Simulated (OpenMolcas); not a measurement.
# ACPF/def2-SVP (core potential) run of SnH4 (SMILES [SnH4])

Aim: the energy difference between two shapes of SnH4 at ACPF/def2-SVP (core potential), from 2 runs. 

Program for the calculation: OpenMolcas 26.06.

4 further runs of the same task are left out: 1 that didn't finish, 3 set aside as unsound or not needed.

### 1 The structure to begin with

SnH4 has 5 atoms, charge 0, and is taken as a singlet. As SMILES, `[SnH4]`. The shape comes from GFN2-xTB, which is rough for such elements, and wasn't checked as a minimum.

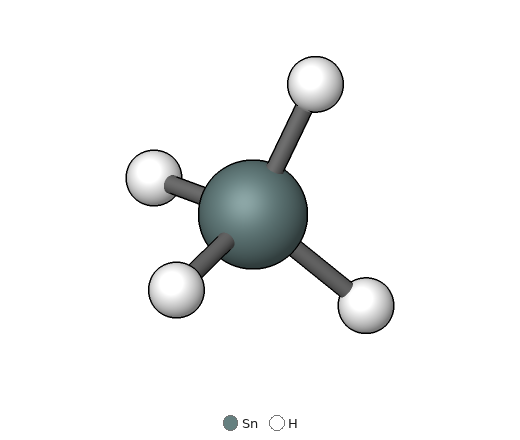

Viewed from a chosen angle; tin teal, hydrogen white.

### 2 The energy at ACPF/def2-SVP (core potential)

The input, input.xyz:

```xyz
5

Sn    -0.000070     0.000000    -0.000210
H      0.791560    -0.820710     1.176480
H     -1.503540     0.387910     0.523460
H     -0.111570    -0.937060    -1.339770
H      0.823620     1.369850    -0.359960
```

The input, mol.inp:

```
&GATEWAY
Coord=input.xyz
Basis=def2-SVP
Group=NoSym
&SEWARD
&SCF
PrOrbitals=1 1
&MOTRA
Frozen=4
&GUGA
Electrons=18
Spin=1
Inactive=9
Active=0
CIAll=1
&CPF
ACPF
```

Started as:

```sh
export MOLCAS_MEM=1860
pymolcas mol.inp > mol.log
```

What it wrote:

```text
--- Start Module: gateway ---
[...]
--- Stop Module: gateway /rc=_RC_ALL_IS_WELL_ ---
[...]
      Basis functions           46
[...]
       Convergence after   8 Iterations
[...]
::    Total SCF energy                               -215.6269739676
[...]
      Total spin, S                                     0.0000000000
[...]
      *** WARNING: Default frozen orbitals is overwritten by user input.
      *** Default values:   0
[...]
--- Start Module: guga ---
[...]
--- Stop Module: guga /rc=_RC_ALL_IS_WELL_ ---
--- Start Module: cpf ---
[...]
      Active orbitals                            0       0
[...]
      Spin quantum number                      0.0
[...]
     FINAL ACPF ENERGY        -215.79011657
     FINAL CORRELATION ENERGY   -0.16314260  REFERENCE ENERGY    -215.62697397
[...]
      Title:  ACPF natural orbitals
[...]
      Total electronic charge=   26.000000
      Total            charge=    0.000000
[...]
      Dipole Moment (debye):
      Origin of the operator (angstrom)=   -0.0001   -0.0000   -0.0002
                   X= -3.1881E-04               Y=  5.7198E-05               Z= -1.2003E-03           Total=  1.2432E-03
      Quadrupole Moment (debye*angstrom):
[...]
--- Stop Module: cpf /rc=_RC_ALL_IS_WELL_ ---
[...]
```

It took 2.6 s on 1 thread of Arm Neoverse V1, shared host; peak memory 0.38 GiB.

### 3 The distorted shape at the same level

The input, input.xyz:

```xyz
5

Sn     0.079240     0.033318    -0.010666
H      0.723864    -0.805044     1.185259
H     -1.510468     0.375320     0.497460
H     -0.105362    -0.837842    -1.311580
H      0.854395     1.394879    -0.372653
```

The input, mol.input:

```
* H4Sn ACPF

&gateway
 coord=input.xyz
 basis=def2-SVP
 group=NoSym

&seward

&scf
 prorbitals=1 1

&motra
 frozen=4

&guga
 electrons=18
 spin=1
 inactive=9
 active=0
 ciall=1

&cpf
 acpf
```

Started as:

```sh
export MOLCAS_MEM=1860
pymolcas mol.input > mol.log
```

What it wrote:

```text
--- Start Module: gateway ---
[...]
--- Stop Module: gateway /rc=_RC_ALL_IS_WELL_ ---
[...]
      Basis functions           46
[...]
       Convergence after   8 Iterations
[...]
::    Total SCF energy                               -215.6187649784
[...]
      Total spin, S                                     0.0000000000
[...]
      *** WARNING: Default frozen orbitals is overwritten by user input.
      *** Default values:   0
[...]
--- Start Module: guga ---
[...]
--- Stop Module: guga /rc=_RC_ALL_IS_WELL_ ---
--- Start Module: cpf ---
[...]
      Active orbitals                            0       0
[...]
      Spin quantum number                      0.0
[...]
     FINAL ACPF ENERGY        -215.78255000
     FINAL CORRELATION ENERGY   -0.16378502  REFERENCE ENERGY    -215.61876498
[...]
      Title:  ACPF natural orbitals
[...]
      Total electronic charge=   26.000000
      Total            charge=    0.000000
[...]
      Dipole Moment (debye):
      Origin of the operator (angstrom)=    0.0764    0.0333   -0.0103
                   X=  4.5433E-01               Y= -2.5033E-02               Z= -7.5327E-02           Total=  4.6121E-01
      Quadrupole Moment (debye*angstrom):
[...]
--- Stop Module: cpf /rc=_RC_ALL_IS_WELL_ ---
[...]
```

Run time: 2.5 s. Hardware: 1 thread of Arm Neoverse V1, shared host; peak memory 0.38 GiB.

### 4 Outcome

At ACPF/def2-SVP (core potential), 4 core orbitals frozen:

| quantity | value |
| --- | --- |
| first shape: total energy | -215.79012 Eh |
| first shape: dipole moment (mean-field density) | 0.00 D |
| first shape: HOMO energy (Hartree–Fock orbitals) | -12.30 eV |
| first shape: LUMO energy (Hartree–Fock orbitals) | 3.86 eV |
| first shape: HOMO–LUMO gap (Hartree–Fock orbitals) | 16.16 eV |
| first shape: correlation energy (4 core orbitals frozen) | -163.1 mEh |
| distorted shape: total energy | -215.78255 Eh |
| distorted shape: dipole moment (mean-field density) | 0.57 D |
| distorted shape: HOMO energy (Hartree–Fock orbitals) | -11.85 eV |
| distorted shape: LUMO energy (Hartree–Fock orbitals) | 3.60 eV |
| distorted shape: HOMO–LUMO gap (Hartree–Fock orbitals) | 15.44 eV |
| distorted shape: correlation energy (4 core orbitals frozen) | -163.8 mEh |
| energy change with the atoms displaced | 0.206 eV |

In words: With the atoms displaced the energy rises by 0.21 eV (19.9 kJ/mol). The first shape isn't relaxed at this level, so the change isn't measured from a minimum. Mulliken charges (first shape) of the mean-field density run from -0.16 on H2 to +0.65 on Sn1. Mulliken charges (distorted shape) of the mean-field density run from -0.17 on H4 to +0.66 on Sn1; they depend strongly on the basis.
